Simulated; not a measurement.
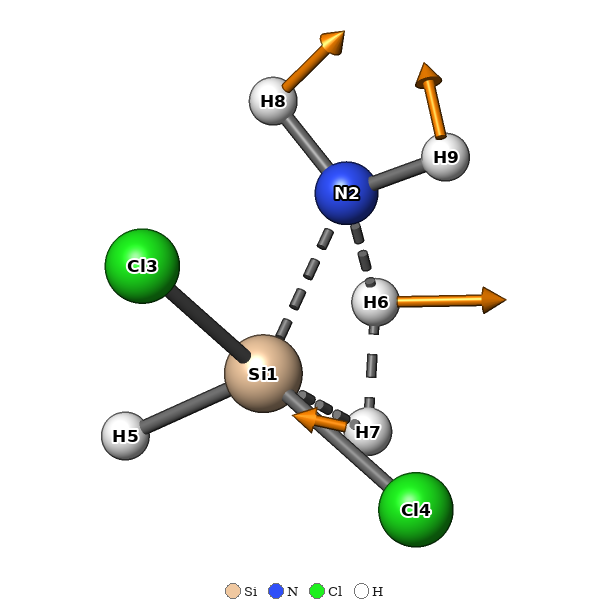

The arrows show one normal mode. Broken sticks mark bonds that form or break. Harmonic vibrations computed with RKS PBE0-D4/def2-TZVP at a stationary point of the same level. It is a saddle point of order 1.

### Estimate its harmonic wavenumber.

1490 cm⁻¹; it is mode 15 of 21 counted from the lowest.

The PBE0-D4/def2-TZVP vibrational analysis behind this (9 atoms in its input) took 1.8 min (wall time) on 4 threads of Arm Neoverse V1. The host was shared, and the program was a development build.
